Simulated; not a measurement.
**C2H5B2Na: density, localisation and related maps**

| atom | x (Å) | y (Å) | z (Å) |
| --- | --- | --- | --- |
| C | -1.0155 | -0.3968 | -1.0742 |
| C | 0.1453 | 1.6317 | -0.5817 |
| B | -0.5081 | 0.3370 | 0.1386 |
| B | 0.1113 | 0.4175 | -1.6524 |
| Na | -2.3530 | 1.5074 | -1.4508 |
| H | -1.4150 | -1.3972 | -1.2574 |
| H | -0.2878 | -0.0602 | 1.2634 |
| H | 1.1142 | 2.0180 | -0.2292 |
| H | -0.4851 | 2.5257 | -0.7595 |
| H | 0.9892 | 0.1057 | -2.4293 |

Geometry: B3LYP-D3(BJ)/def2-SVP.

These are results of an electronic-structure code, isolated molecule in a Gaussian basis; Kohn-Sham density functional theory, functional PBE0, not measurements.

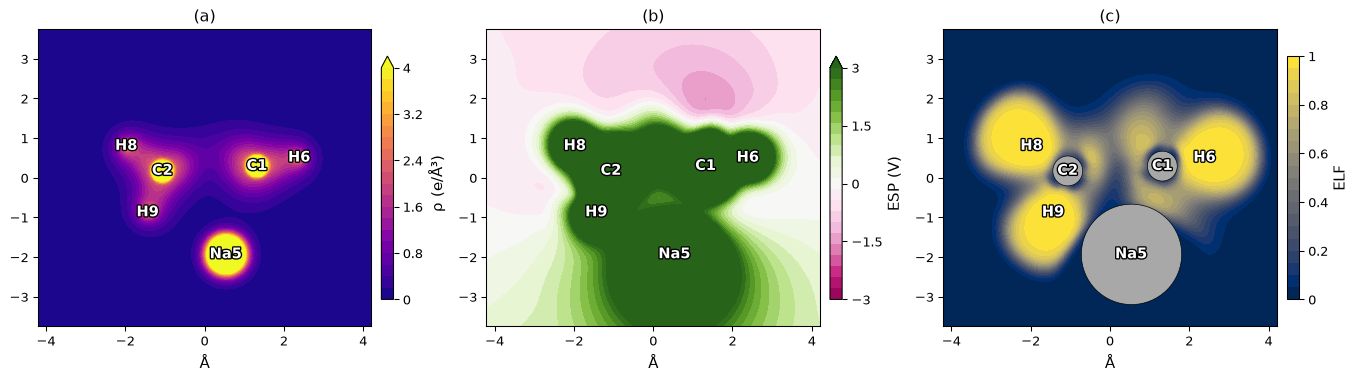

Figure 1. (a) electron density; (b) molecular electrostatic potential; (c) ELF on the plane of atoms C1, Na5 and H9. Grey discs cover the atomic cores in the ELF map.

Q: What does the map show?

A: The section cuts through C, Na and H sites. C–Na (2.36 Å): the density is about 0.22 e/Å³ at the midpoint; the ELF peaks at about 0.75 in the valence shell of C, 0.8 Å from its nucleus, and is about 0.30 at the midpoint. C–H (1.09 Å): the density is about 2 e/Å³ at the midpoint; the ELF climbs to about 1 towards the hydrogen, as it does in any bond to H; a covalent bond by its length. C–Na (2.65 Å): ρ at the midpoint is about 0.12 e/Å³; the ELF peaks at about 0.55 in the valence shell of C, 0.7 Å from its nucleus, and is about 0.10 at the midpoint. In this plane, outside the dense part of the molecule, the potential is most negative (−1.6 V) near C1.

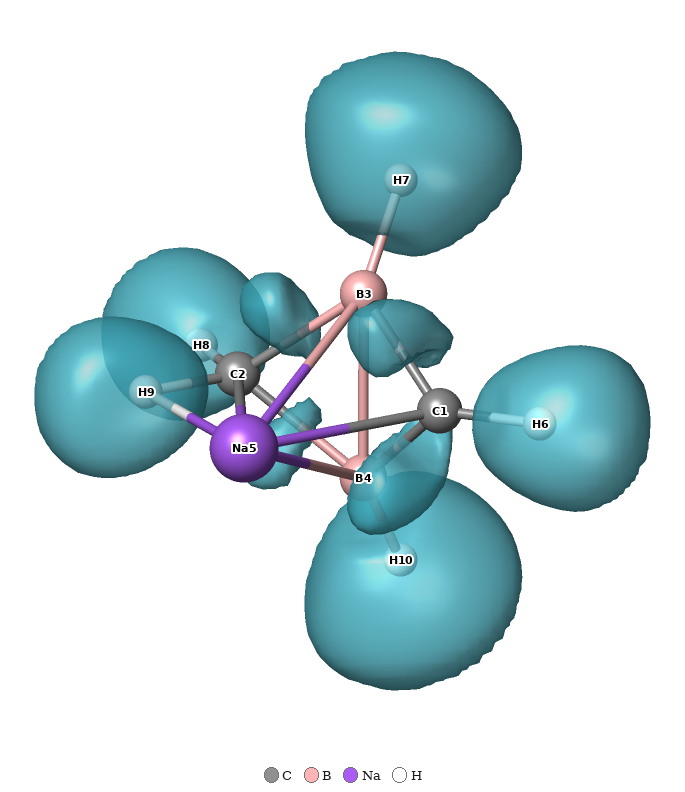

Figure 2. Isosurface of the electron localisation function at 0.85 (cyan), seen at a tilt. Only the valence region is drawn (cores and ρ < 0.01 e/Å³ removed).

Q: Describe the localisation domains.

A: The ELF exceeds this value in four regions between bonded B–C atoms (shared pairs) and five regions around hydrogen nuclei. Along the contacts the grid gives the following. C–B (1.51 Å): the ELF peaks at about 0.90 between the atoms; a covalent bond. B–B (1.90 Å): the ELF is about 0.45 at the midpoint.

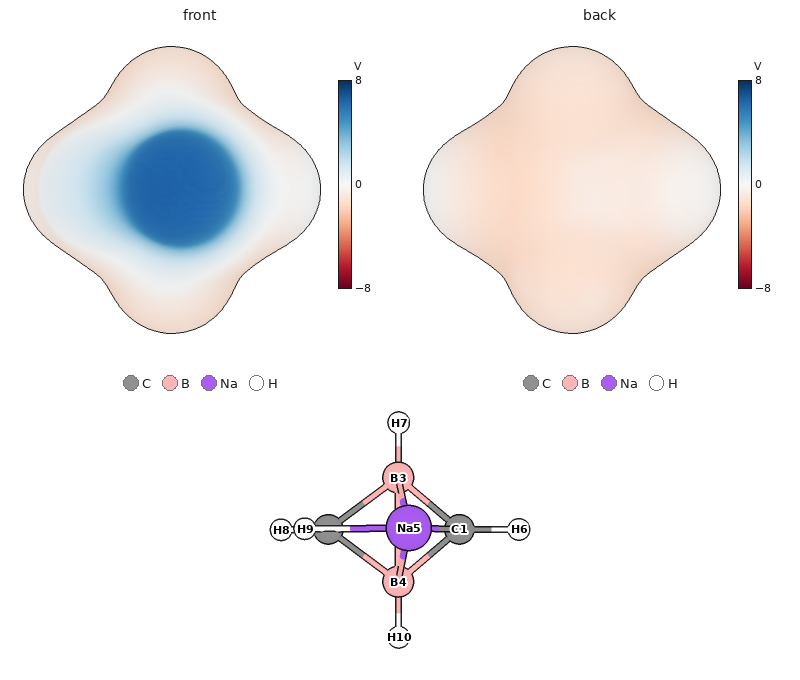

Figure 3. The molecular electrostatic potential painted on the density surface at 0.002 e/bohr³, seen from the front and from behind; the colour scale runs from red (negative) to blue (positive). The bare structure is drawn below in the same view.

Q: Which sites attract a positive test charge, and which a negative one?

A: A positive charge is drawn to the negative regions and a negative charge to the positive ones. The most negative region (about −1.5 V) lies over C1, the most positive (about +6.5 V) over Na5.

The run behind this (10 atoms in its input) took 9.3 s of wall time on 2 threads of Arm Neoverse V1. Command: `dft run input.yaml --threads 2 --pin off --max-ram 4350MiB --events-out events.jsonl --progress --plain --runs-dir runs`. The host was shared, and the program was a development build.
